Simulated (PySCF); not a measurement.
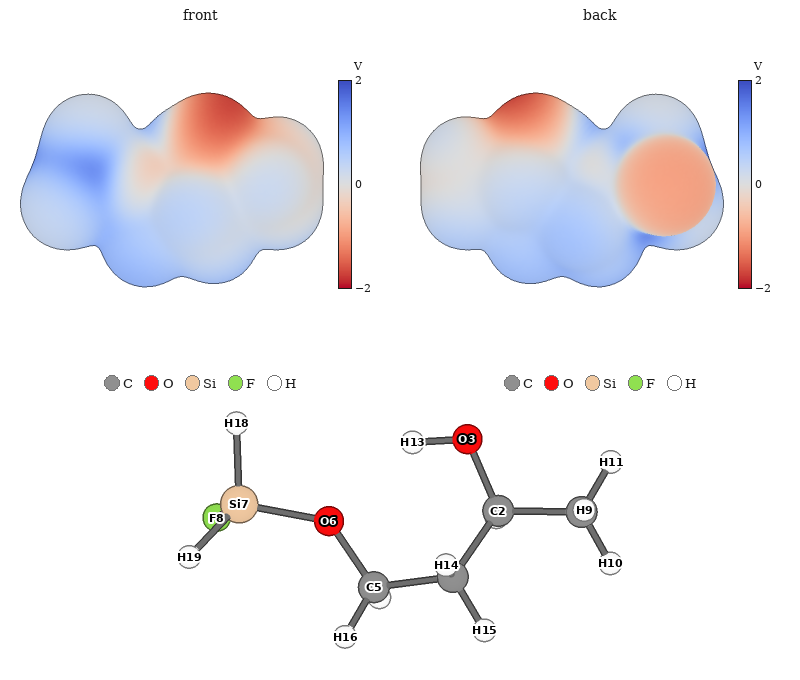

*C4H11FO2Si (SMILES C[C@H](O)CCO[SiH2]F). The molecular electrostatic potential painted on the density surface at 0.001 e/bohr³, seen from the front and from behind; red is negative and blue positive. The bare structure is drawn below in the same view.*

Geometry: GFN2-xTB.

Theory: PBE0/pcSseg-1, SCF density, gas phase, non-relativistic (PySCF 2.14.0).

```xyz
19

C    -2.7052   -0.8222    0.4487
C    -1.2023   -0.5602    0.4816
O    -0.9830    0.5398    1.3344
C    -0.6558   -0.2927   -0.9299
C     0.8700   -0.2933   -0.9797
O     1.3865    0.7372   -0.1705
Si    2.8582    1.3729   -0.0313
F     3.8939    0.2308    0.4323
H    -3.2137    0.0163   -0.0200
H    -2.9236   -1.7327   -0.1021
H    -3.0721   -0.9207    1.4663
H    -0.6911   -1.4504    0.8913
H    -0.0748    0.8409    1.1984
H    -1.0244    0.6792   -1.2637
H    -1.0193   -1.0600   -1.6144
H     1.2080   -0.1543   -2.0127
H     1.2610   -1.2518   -0.6182
H     2.6564    2.2857    1.0688
H     3.4215    1.8449   -1.2847
```

Q: Where is the surface potential most negative and most positive?

A: The most negative region (about −1.6 V, or −37 kcal/mol for a unit charge) lies over O3, the most positive (about +1.3 V, or +30 kcal/mol for a unit charge) over Si7. O3 is a likely acceptor of a hydrogen bond.

Q: How polar is the molecule by this calculation?

A: Its dipole moment is 2.58 D.

The PBE0/pcSseg-1 NMR shielding run behind this (19 atoms in its input) took 32 s of wall time on one thread of Arm Neoverse V2, with a peak memory of 0.96 GiB. The host was shared with other jobs, which can slow a run.
